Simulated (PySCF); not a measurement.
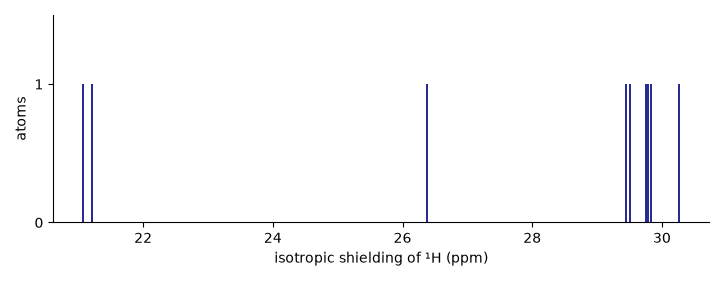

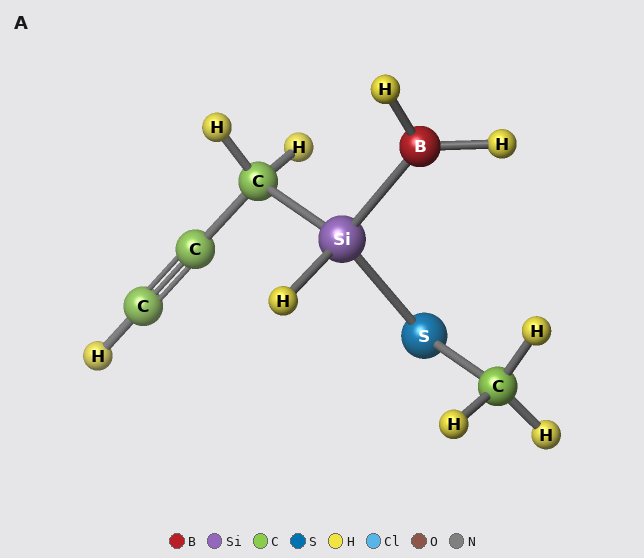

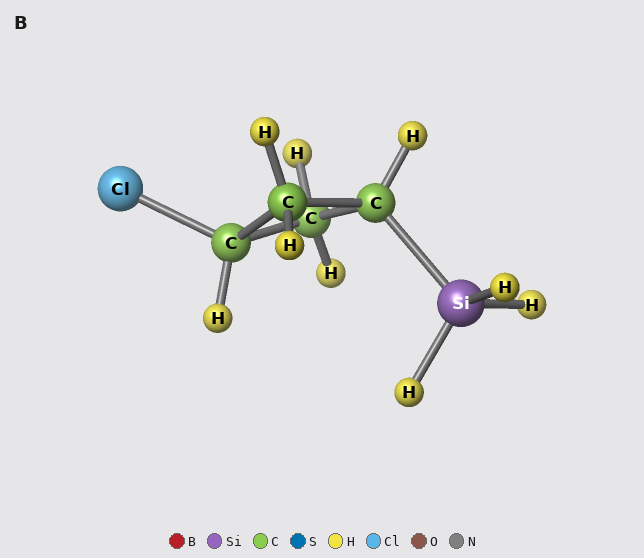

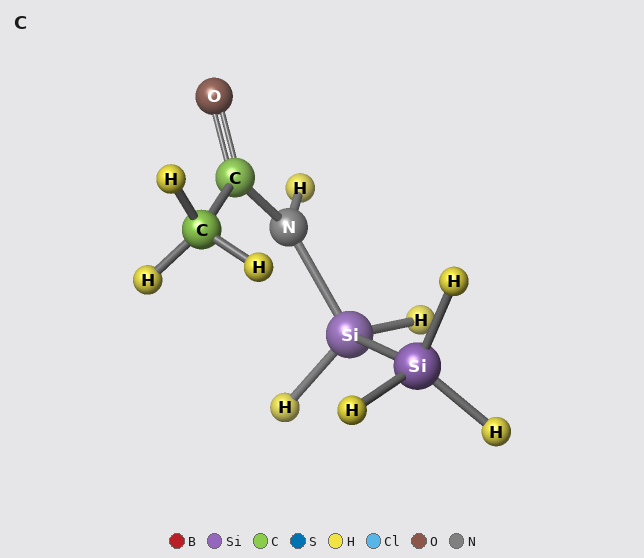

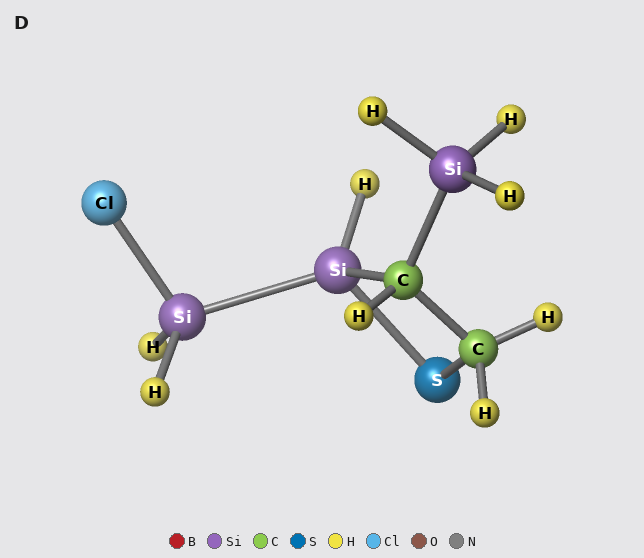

The sticks are computed shieldings of one of the molecules, for one fixed geometry (GFN2-xTB) with near-equal lines merged to their mean. Low shielding means a high chemical shift. Method: GIAO PBE0/pcSseg-1 NMR shielding, non-relativistic, gas phase (PySCF 2.14.0).

**Which molecule gives this pattern?**

A, `B[Si@@H](CC#C)SC`. Its 9 H atoms give lines at 21.07, 21.22, 26.38, 29.44, 29.51, 29.75, 29.79, 29.84, 30.27 ppm.

The geometry is semi-empirical. Around B, Si such bond lengths and angles can be off by a tenth of an ångström or more and by several degrees, and values that hang on the shape move with them.

Time and hardware: 4 timed runs behind this (PBE0/pcSseg-1 NMR shielding; inputs of 15 to 16 atoms) took 31 to 65 s of wall time each, on one thread of Arm Neoverse N1. The hosts were shared with other jobs.
